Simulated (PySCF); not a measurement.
## Geometry relaxation of AlPH6O7

The run: geometry relaxation of AlPH6O7. Method and program: PBE0-D3(BJ)/def2-SVP geometry optimisation, gas phase (PySCF 2.14.0).

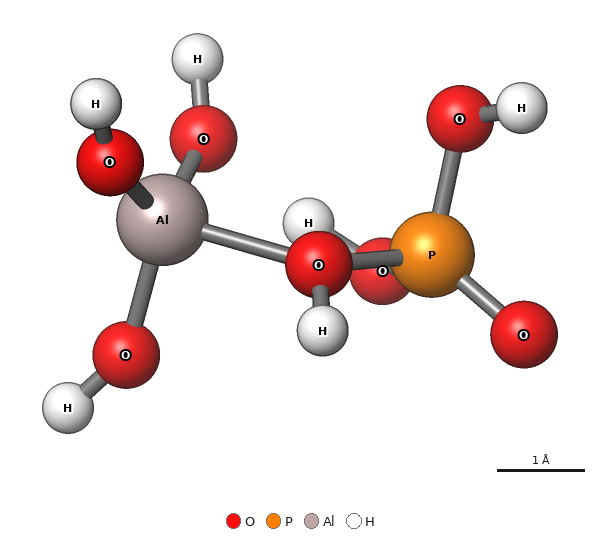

**Figure 1.** The starting structure (ball-and-stick view, seen at a tilt). Sticks mark near contacts.

### Input
```
{"job": {"xc": "PBE0", "basis": "def2-SVP", "d3": "d3bj", "grid": 2, "kind": "geom", "shake": 0.01}, "charge": 0, "multiplicity": 1}
O      1.542891    -1.561009    -2.165369
P      0.398150    -0.990421    -1.420660
O     -0.655445    -0.143350    -2.291623
O     -0.437463    -1.930468    -0.568924
O      0.919341     0.158130    -0.370137
Al    -0.120478     0.671734     1.222213
O     -1.597731     0.036765     0.710543
O      0.728779    -0.355974     2.225286
O      0.177292     2.298918     1.285584
H     -0.248286     0.128529    -3.102224
H     -1.029864    -1.363391     0.037750
H      1.881589     0.162656    -0.257587
H     -2.525575     0.316383     0.520735
H      0.917264    -0.650385     3.105957
H      0.038611     3.196511     1.083128
```

The first line tells a small driver script what to run in PySCF; the rest is the geometry in Å.

Run as:
```bash
OMP_NUM_THREADS=1 python <driver script> task.json out
```

### Log
```
step   0  E = -1112.87015913  max force = 0.052934
step   1  E = -1112.88201192  max force = 0.010351
step   2  E = -1112.85227181  max force = 0.078227
step   3  E = -1112.87940204  max force = 0.021421
step   4  E = -1112.88215785  max force = 0.009487
step   5  E = -1112.88277751  max force = 0.005265
step   6  E = -1112.88375826  max force = 0.004699
step   7  E = -1112.88492533  max force = 0.004321
step   8  E = -1112.88662252  max force = 0.004446
step   9  E = -1112.88787833  max force = 0.004408
step  10  E = -1112.88915432  max force = 0.003971
step  11  E = -1112.88988820  max force = 0.004468
step  12  E = -1112.89066645  max force = 0.003445
step  13  E = -1112.89105784  max force = 0.003550
step  14  E = -1112.89174620  max force = 0.003534
step  15  E = -1112.89197948  max force = 0.002206
step  16  E = -1112.89217463  max force = 0.002670
step  17  E = -1112.89230785  max force = 0.001883
step  18  E = -1112.89238183  max force = 0.001430
step  19  E = -1112.89245439  max force = 0.001021
step  20  E = -1112.89250163  max force = 0.001108
step  21  E = -1112.89254588  max force = 0.000844
step  22  E = -1112.89258339  max force = 0.000720
step  23  E = -1112.89261860  max force = 0.000913
step  24  E = -1112.89264569  max force = 0.000815
step  25  E = -1112.89266301  max force = 0.000545
step  26  E = -1112.89267472  max force = 0.000568
step  27  E = -1112.89268317  max force = 0.000791
step  28  E = -1112.89269037  max force = 0.000673
step  29  E = -1112.89269508  max force = 0.000475
step  30  E = -1112.89269922  max force = 0.000282
optimisation converged
```

### Trajectory as extended XYZ (Å, eV, eV/Å), 15 of the 31 frames kept, from step=0 to step=30
```
15
Properties=species:S:1:pos:R:3:forces:R:3 step=0 energy=-30282.73949
O     1.5429   -1.5610   -2.1654   -0.4364   0.4102   0.2891
P     0.3982   -0.9904   -1.4207    1.6738  -0.1604  -2.7220
O    -0.6554   -0.1434   -2.2916   -0.3908  -0.3573   0.9569
O    -0.4375   -1.9305   -0.5689   -1.6178  -0.6773   1.6481
O     0.9193    0.1581   -0.3701    0.1373   0.8034   0.5533
Al   -0.1205    0.6717    1.2222    0.8352   0.4999   0.3387
O    -1.5977    0.0368    0.7105   -2.5586  -0.6421  -0.8619
O     0.7288   -0.3560    2.2253    0.4887  -0.4867   0.2842
O     0.1773    2.2989    1.2856    0.3124  -0.0952   0.4050
H    -0.2483    0.1285   -3.1022    0.4106   0.3523  -0.9444
H    -1.0299   -1.3634    0.0377   -0.1994  -0.2696  -0.1560
H     1.8816    0.1627   -0.2576    0.0228  -0.1387   0.0399
H    -2.5256    0.3164    0.5207    1.6858  -0.3232   0.2891
H     0.9173   -0.6504    3.1060   -0.1052   0.1030   0.1398
H     0.0386    3.1965    1.0831   -0.2586   0.9817  -0.2598
15
Properties=species:S:1:pos:R:3:forces:R:3 step=2 energy=-30282.25275
O     1.3953   -1.7155   -2.1589    0.2450   0.1852  -0.1886
P     0.3299   -1.0042   -1.4421   -0.5749  -1.5862   0.3094
O    -0.6241   -0.0625   -2.3237   -0.0070   0.1683  -0.1984
O    -0.6372   -1.7515   -0.4745    2.9997  -2.9753  -3.3371
O     0.9991    0.1482   -0.4019   -0.1406   0.5578   0.4233
Al   -0.0369    0.6123    1.2148    1.1136   0.5871   0.2572
O    -1.4949   -0.1431    0.6012   -2.1347   4.0226   2.8128
O     0.8733   -0.3603    2.2551    0.0533  -0.1039  -0.1339
O     0.1040    2.2814    1.3569   -0.1024   0.0232   0.1606
H    -0.2061    0.1482   -3.1693   -0.0110   0.0262   0.0206
H    -1.0931   -1.0485    0.1122   -1.1327  -0.8606  -0.0834
H     1.9602    0.0821   -0.2902   -0.0802  -0.1966  -0.0181
H    -2.3723    0.1964    0.4232    0.0092   0.0532  -0.0278
H     0.9746   -0.5659    3.1774   -0.1165   0.1082   0.0981
H    -0.1828    3.1575    1.1345   -0.1210  -0.0092  -0.0944
15
Properties=species:S:1:pos:R:3:forces:R:3 step=4 energy=-30283.06599
O     1.4928   -1.6135   -2.1987    0.1197   0.0104  -0.0124
P     0.3629   -1.0203   -1.4747   -0.2076  -0.3819   0.0738
O    -0.6459   -0.1267   -2.3439    0.0239   0.0694  -0.0828
O    -0.5654   -1.9006   -0.5821    0.3867  -0.2783  -0.4878
O     0.9270    0.1341   -0.3743   -0.0341   0.2635   0.1466
Al   -0.0532    0.6689    1.2562    0.2902   0.0941  -0.0539
O    -1.5389   -0.0584    0.6878   -0.2174  -0.1202   0.2077
O     0.8314   -0.3374    2.2852    0.1903  -0.1190  -0.0820
O     0.1719    2.3316    1.3539    0.0089   0.0672   0.1689
H    -0.2257    0.1439   -3.1713   -0.0171   0.0294   0.0113
H    -1.1408   -1.2905    0.0035   -0.1913   0.1868   0.1496
H     1.8901    0.1120   -0.2643   -0.0085  -0.1805  -0.0445
H    -2.4165    0.2692    0.5103   -0.1000   0.2491   0.0053
H     0.9595   -0.5603    3.1999   -0.1136   0.1403   0.0845
H    -0.0601    3.2225    1.1274   -0.1304  -0.0304  -0.0842
15
Properties=species:S:1:pos:R:3:forces:R:3 step=6 energy=-30283.10954
O     1.5117   -1.6175   -2.2024   -0.0339   0.0414   0.0817
P     0.3663   -1.0339   -1.4904    0.0208  -0.1029  -0.1673
O    -0.6260   -0.1233   -2.3648    0.0418  -0.0250  -0.0294
O    -0.5755   -1.9172   -0.6217   -0.0047  -0.0288  -0.1205
O     0.9133    0.1119   -0.3703    0.0304   0.2016   0.1346
Al   -0.0481    0.6625    1.2672    0.0870   0.0282  -0.1184
O    -1.5568   -0.0553    0.7270   -0.2416  -0.1725  -0.0190
O     0.8575   -0.3282    2.2959    0.1903  -0.1385  -0.0819
O     0.1656    2.3284    1.3538    0.0384   0.1013   0.1667
H    -0.1946    0.1604   -3.1817   -0.0028   0.0236   0.0115
H    -1.1543   -1.3006   -0.0394   -0.1077   0.0479   0.1329
H     1.8767    0.0822   -0.2612   -0.0104  -0.1527  -0.0172
H    -2.4290    0.3145    0.5706    0.2293   0.0782   0.0513
H     0.9786   -0.5170    3.2201   -0.1123   0.1431   0.0581
H    -0.0963    3.2077    1.1121   -0.1245  -0.0448  -0.0832
15
Properties=species:S:1:pos:R:3:forces:R:3 step=9 energy=-30283.22165
O     1.4857   -1.7036   -2.1810   -0.0261   0.0102   0.0379
P     0.3413   -1.0605   -1.5225    0.0359   0.0653  -0.1300
O    -0.5353   -0.0624   -2.4256    0.0008  -0.0610  -0.0038
O    -0.7007   -1.8709   -0.7092   -0.1217   0.0931  -0.1150
O     0.9256    0.0424   -0.3598    0.0523   0.1020   0.0568
Al    0.0129    0.6229    1.2737   -0.0611  -0.1001  -0.1635
O    -1.5335   -0.1143    0.8059   -0.0947   0.1435  -0.0224
O     0.9993   -0.3029    2.3056    0.0921  -0.0834   0.0027
O     0.1011    2.3100    1.3721    0.0421   0.1002   0.1209
H    -0.0460    0.2181   -3.2099    0.0220   0.0224   0.0074
H    -1.2535   -1.2150   -0.1144    0.0640  -0.1406   0.2267
H     1.8863   -0.0507   -0.2554   -0.0122  -0.1154   0.0411
H    -2.3438    0.3964    0.7193    0.0936  -0.0650   0.0004
H     1.0115   -0.3139    3.2606   -0.0178   0.0729   0.0130
H    -0.3619    3.0789    1.0553   -0.0693  -0.0443  -0.0721
15
Properties=species:S:1:pos:R:3:forces:R:3 step=11 energy=-30283.27635
O     1.4098   -1.7596   -2.2064    0.0429  -0.0167  -0.0287
P     0.2947   -1.0523   -1.5672   -0.0469   0.1021   0.0542
O    -0.4530    0.0547   -2.4542   -0.0292  -0.0234  -0.0187
O    -0.8390   -1.8060   -0.8277   -0.0439   0.0936   0.0501
O     0.9334   -0.0465   -0.3336    0.0326  -0.0390  -0.0634
Al    0.0600    0.5931    1.2779   -0.0584  -0.0742  -0.0278
O    -1.5075   -0.1579    0.8898    0.2298  -0.0385  -0.0251
O     1.1072   -0.2571    2.3339   -0.0965   0.0552   0.0045
O     0.0584    2.2957    1.3491   -0.0085   0.0343   0.0214
H     0.1066    0.3488   -3.1853    0.0038   0.0211   0.0062
H    -1.2897   -1.2015   -0.0982    0.0363  -0.0227  -0.0026
H     1.8744   -0.2490   -0.2031    0.0015  -0.0727   0.0782
H    -2.2886    0.3909    0.8098   -0.1551   0.0104  -0.0109
H     1.0673   -0.0994    3.2786    0.0901  -0.0257  -0.0139
H    -0.5449    2.9206    0.9515    0.0015  -0.0037  -0.0235
15
Properties=species:S:1:pos:R:3:forces:R:3 step=13 energy=-30283.30817
O     1.3347   -1.7613   -2.2594   -0.0326   0.0291  -0.0009
P     0.2557   -1.0082   -1.6077    0.0748   0.0078   0.0050
O    -0.3811    0.2022   -2.4436   -0.0095  -0.0042   0.0116
O    -0.9533   -1.7110   -0.9425   -0.0271  -0.0215   0.0350
O     0.9248   -0.1409   -0.2931    0.0615  -0.0338  -0.0740
Al    0.0584    0.5667    1.2891   -0.0096   0.1825   0.0556
O    -1.4980   -0.2164    0.9622    0.0233  -0.1598  -0.1766
O     1.1532   -0.2169    2.3455   -0.0407  -0.0116  -0.0275
O     0.0315    2.2758    1.2829   -0.0180  -0.0415   0.0005
H     0.2387    0.5288   -3.1100   -0.0075   0.0094   0.0070
H    -1.3081   -1.1738   -0.1166   -0.0611   0.0251   0.0238
H     1.8184   -0.4694   -0.0943   -0.0270  -0.0205   0.0758
H    -2.3322    0.2543    0.8990    0.0308   0.0339   0.0860
H     1.2390    0.0035    3.2732    0.0285   0.0041  -0.0230
H    -0.5928    2.8411    0.8299    0.0142   0.0010   0.0019
15
Properties=species:S:1:pos:R:3:forces:R:3 step=15 energy=-30283.33325
O     1.2743   -1.7464   -2.3209   -0.0287   0.0036   0.0039
P     0.2347   -0.9742   -1.6297   -0.0327  -0.0868  -0.0514
O    -0.3348    0.3197   -2.3862    0.0201   0.0473   0.0178
O    -1.0233   -1.6444   -1.0200    0.1016  -0.0959  -0.1134
O     0.9302   -0.2159   -0.2693   -0.0259   0.0602  -0.0636
Al    0.0499    0.5661    1.2684    0.0878   0.0923   0.0063
O    -1.4784   -0.2756    0.9581   -0.0579   0.0554   0.0187
O     1.1801   -0.1979    2.2965    0.0498  -0.0699   0.0617
O    -0.0048    2.2734    1.2329   -0.0430  -0.0667  -0.0062
H     0.3232    0.6979   -2.9848    0.0047  -0.0045  -0.0063
H    -1.3461   -1.1379   -0.1585   -0.0656  -0.0162  -0.0029
H     1.7297   -0.6752    0.0426   -0.0029   0.0079   0.0444
H    -2.3427    0.1262    1.0676   -0.0052   0.0107   0.0630
H     1.4230    0.0563    3.1848   -0.0133   0.0408   0.0219
H    -0.6259    2.8025    0.7334    0.0112   0.0218   0.0063
15
Properties=species:S:1:pos:R:3:forces:R:3 step=17 energy=-30283.34219
O     1.2619   -1.7433   -2.3563    0.0202   0.0004   0.0011
P     0.2356   -0.9699   -1.6489   -0.0435   0.0011  -0.0065
O    -0.3126    0.3534   -2.3712    0.0021  -0.0045   0.0077
O    -1.0312   -1.6471   -1.0631    0.0119   0.0052   0.0266
O     0.9284   -0.2361   -0.2728    0.0074   0.0360   0.0395
Al    0.0514    0.5645    1.2609    0.0107  -0.0892   0.0126
O    -1.4721   -0.2944    0.9531    0.0039   0.0968  -0.0091
O     1.1834   -0.1867    2.3045   -0.0027  -0.0180  -0.0149
O    -0.0201    2.2682    1.2254   -0.0184   0.0046  -0.0074
H     0.3550    0.7395   -2.9540    0.0004  -0.0046  -0.0059
H    -1.3706   -1.1538   -0.2036    0.0226  -0.0144  -0.0422
H     1.7045   -0.7114    0.0748   -0.0067  -0.0139  -0.0197
H    -2.3270    0.0854    1.1677   -0.0130  -0.0352   0.0197
H     1.4359    0.1060    3.1789   -0.0055   0.0315  -0.0051
H    -0.6334    2.8001    0.7193    0.0107   0.0041   0.0036
15
Properties=species:S:1:pos:R:3:forces:R:3 step=19 energy=-30283.34617
O     1.2862   -1.7213   -2.3627    0.0139   0.0004  -0.0061
P     0.2488   -0.9653   -1.6531   -0.0050  -0.0054   0.0218
O    -0.3185    0.3526   -2.3685    0.0041  -0.0074  -0.0050
O    -1.0051   -1.6695   -1.0697    0.0121  -0.0229  -0.0519
O     0.9305   -0.2287   -0.2725   -0.0046   0.0136   0.0210
Al    0.0418    0.5577    1.2599   -0.0525   0.0029  -0.0368
O    -1.4803   -0.2855    0.9212    0.0210   0.0313   0.0100
O     1.1678   -0.1903    2.3126   -0.0076  -0.0308   0.0137
O    -0.0249    2.2606    1.2413    0.0361   0.0305   0.0285
H     0.3393    0.7403   -2.9616   -0.0055   0.0007   0.0005
H    -1.3688   -1.1701   -0.2323   -0.0025   0.0217   0.0383
H     1.7038   -0.7050    0.0796    0.0037  -0.0099  -0.0208
H    -2.3360    0.0393    1.2081   -0.0083  -0.0214   0.0055
H     1.4169    0.1388    3.1754    0.0122   0.0128  -0.0052
H    -0.6125    2.8210    0.7371   -0.0170  -0.0163  -0.0136
15
Properties=species:S:1:pos:R:3:forces:R:3 step=21 energy=-30283.34867
O     1.3106   -1.6957   -2.3673   -0.0028  -0.0014   0.0011
P     0.2612   -0.9552   -1.6587    0.0055  -0.0182   0.0113
O    -0.3168    0.3600   -2.3687   -0.0013   0.0106  -0.0078
O    -0.9880   -1.6780   -1.0859    0.0111  -0.0066  -0.0360
O     0.9278   -0.2214   -0.2697   -0.0084  -0.0075  -0.0288
Al    0.0278    0.5616    1.2570   -0.0079   0.0018   0.0118
O    -1.4843   -0.2816    0.8963   -0.0119  -0.0205  -0.0188
O     1.1425   -0.1972    2.3185   -0.0272   0.0077   0.0236
O    -0.0289    2.2654    1.2587    0.0434   0.0181   0.0146
H     0.3358    0.7545   -2.9630   -0.0007  -0.0008   0.0015
H    -1.3622   -1.1795   -0.2546   -0.0070   0.0143   0.0354
H     1.6876   -0.7126    0.0921    0.0106   0.0207   0.0030
H    -2.3395   -0.0506    1.2630    0.0006  -0.0003   0.0067
H     1.4197    0.1771    3.1546    0.0205  -0.0053  -0.0070
H    -0.6042    2.8278    0.7425   -0.0244  -0.0128  -0.0106
15
Properties=species:S:1:pos:R:3:forces:R:3 step=24 energy=-30283.35138
O     1.3355   -1.6752   -2.3612    0.0008  -0.0007   0.0039
P     0.2721   -0.9417   -1.6663   -0.0076   0.0054  -0.0115
O    -0.3081    0.3663   -2.3889   -0.0002  -0.0084  -0.0006
O    -0.9773   -1.6717   -1.1041   -0.0117   0.0365   0.0368
O     0.9171   -0.1969   -0.2727   -0.0031   0.0066   0.0132
Al    0.0077    0.5626    1.2650    0.0419  -0.0325   0.0308
O    -1.4925   -0.2916    0.8834   -0.0035  -0.0072  -0.0220
O     1.1096   -0.2024    2.3371   -0.0233   0.0175  -0.0061
O    -0.0396    2.2690    1.2784   -0.0223  -0.0077  -0.0330
H     0.3464    0.7585   -2.9825    0.0015   0.0012   0.0004
H    -1.3556   -1.1794   -0.2665    0.0112  -0.0256  -0.0287
H     1.6855   -0.6728    0.0911    0.0016   0.0040  -0.0054
H    -2.3334   -0.1669    1.3264    0.0062   0.0056   0.0092
H     1.4565    0.2154    3.1253    0.0050  -0.0027  -0.0041
H    -0.6348    2.8014    0.7503    0.0034   0.0081   0.0170
15
Properties=species:S:1:pos:R:3:forces:R:3 step=26 energy=-30283.35217
O     1.3391   -1.6687   -2.3590    0.0051   0.0006   0.0005
P     0.2720   -0.9329   -1.6720   -0.0012   0.0095  -0.0052
O    -0.3042    0.3717   -2.4032    0.0023  -0.0102  -0.0007
O    -0.9797   -1.6607   -1.1134   -0.0078   0.0043  -0.0011
O     0.9118   -0.1852   -0.2771    0.0024   0.0029   0.0292
Al    0.0047    0.5552    1.2710   -0.0061   0.0242  -0.0092
O    -1.4919   -0.3058    0.8894    0.0063   0.0006   0.0014
O     1.1092   -0.2007    2.3433    0.0103  -0.0126  -0.0006
O    -0.0552    2.2619    1.2804   -0.0139  -0.0170  -0.0149
H     0.3546    0.7614   -2.9937   -0.0035   0.0026   0.0016
H    -1.3572   -1.1797   -0.2709    0.0047  -0.0029   0.0024
H     1.6904   -0.6497    0.0792   -0.0003  -0.0102  -0.0173
H    -2.3205   -0.2068    1.3613    0.0013  -0.0043   0.0011
H     1.4842    0.2271    3.1129   -0.0033   0.0058   0.0012
H    -0.6683    2.7875    0.7665    0.0037   0.0067   0.0116
15
Properties=species:S:1:pos:R:3:forces:R:3 step=28 energy=-30283.35260
O     1.3406   -1.6518   -2.3667   -0.0001   0.0030  -0.0013
P     0.2697   -0.9189   -1.6821    0.0046  -0.0006   0.0017
O    -0.3063    0.3853   -2.4125   -0.0024   0.0035  -0.0020
O    -0.9829   -1.6486   -1.1285    0.0086  -0.0176  -0.0290
O     0.9078   -0.1765   -0.2828    0.0043  -0.0128   0.0071
Al    0.0046    0.5476    1.2744   -0.0314   0.0346  -0.0147
O    -1.4843   -0.3290    0.8999    0.0047  -0.0040   0.0072
O     1.1173   -0.1971    2.3450    0.0237  -0.0124   0.0030
O    -0.0772    2.2525    1.2839    0.0144  -0.0075   0.0047
H     0.3541    0.7810   -2.9972   -0.0024   0.0007   0.0014
H    -1.3532   -1.1842   -0.2753   -0.0129   0.0160   0.0313
H     1.6922   -0.6411    0.0602    0.0000   0.0019  -0.0054
H    -2.2961   -0.2700    1.4067   -0.0003  -0.0093  -0.0074
H     1.5110    0.2468    3.0960   -0.0054   0.0043   0.0040
H    -0.7083    2.7786    0.7936   -0.0054   0.0001  -0.0007
15
Properties=species:S:1:pos:R:3:forces:R:3 step=30 energy=-30283.35284
O     1.3409   -1.6266   -2.3838   -0.0053   0.0028  -0.0009
P     0.2667   -0.9055   -1.6915    0.0000  -0.0032  -0.0017
O    -0.3196    0.4004   -2.4104   -0.0046   0.0058   0.0004
O    -0.9804   -1.6454   -1.1394    0.0102  -0.0017   0.0005
O     0.9067   -0.1705   -0.2887   -0.0016  -0.0137  -0.0063
Al    0.0057    0.5424    1.2755   -0.0019  -0.0145   0.0014
O    -1.4729   -0.3550    0.9081   -0.0018  -0.0005   0.0031
O     1.1295   -0.1919    2.3435    0.0050   0.0092  -0.0059
O    -0.0924    2.2452    1.2875    0.0120   0.0122   0.0048
H     0.3372    0.8086   -2.9904    0.0014  -0.0012  -0.0001
H    -1.3435   -1.1933   -0.2737   -0.0065   0.0030   0.0029
H     1.6968   -0.6343    0.0414    0.0007   0.0128   0.0085
H    -2.2729   -0.3370    1.4363    0.0014  -0.0041  -0.0049
H     1.5251    0.2666    3.0850   -0.0027  -0.0025   0.0026
H    -0.7377    2.7707    0.8154   -0.0064  -0.0044  -0.0042
```

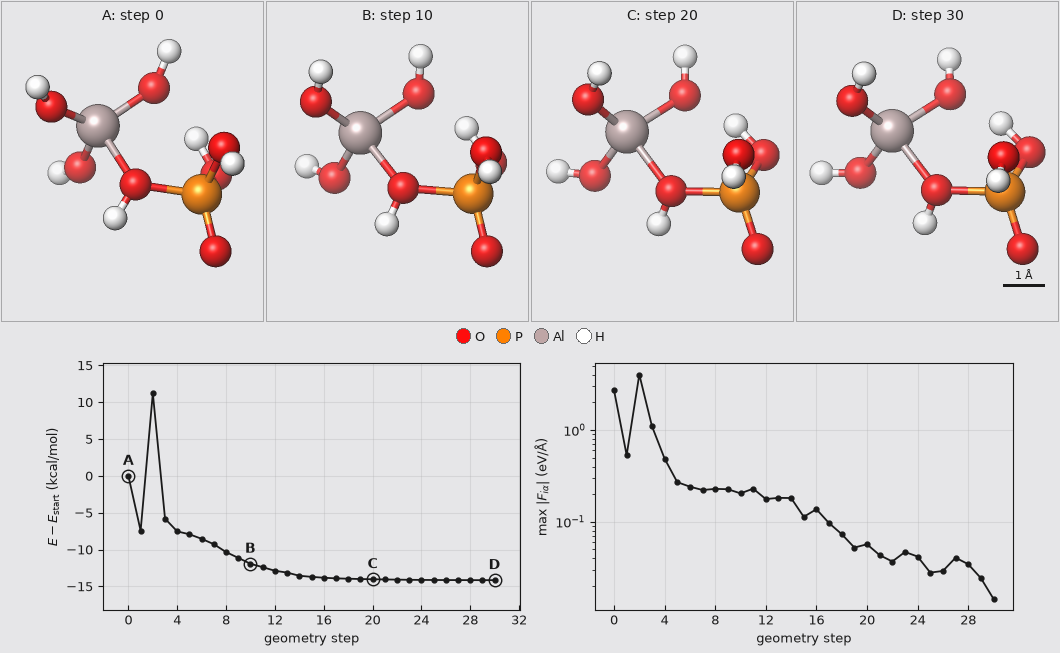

**Figure 2.** Frames of the relaxation (ball-and-stick view, seen at a tilt) above the curves, on which the letters mark them (steps are counted from 0).

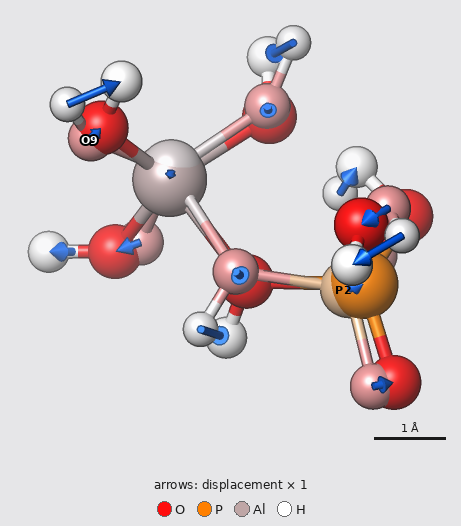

**Figure 3.** Start (faint) and end (solid) with the displacements as blue arrows, at true length (ball-and-stick view, seen at a tilt). The two geometries are laid on each other by the best rigid fit. The atom that moves furthest after the best rigid fit is H14 (1.08 Å). By element the largest moves are H 1.08 Å, O 0.86 Å, P 0.25 Å, Al 0.13 Å. Distances before and after: Al6–O7 1.687 → 1.768 Å, P2–O5 1.641 → 1.708 Å, Al6–O9 1.655 → 1.706 Å, Al6–O8 1.668 → 1.715 Å. Among the angles that change: Al6–O9–H15 155.9° → 125.7°, Al6–O8–H14 148.4° → 123.2°, Al6–O7–H13 140.7° → 125.0°. The energy falls by 14.1 kcal/mol in 30 geometry steps. Largest force component: 2.7 eV/Å at the start, 0.015 eV/Å at the end. (Atoms are counted from 1 in the order of the input.)

### Summary

```tsv
quantity	value
outcome	converged
total energy	−1112.892699 hartree
dipole moment	3.18 D
point group	C1
hardware	1 CPU thread, shared host
wall time	13 min
peak memory	0.81 GiB
```

Hardware used: one thread of Arm Neoverse V1. The machine was shared with other jobs.
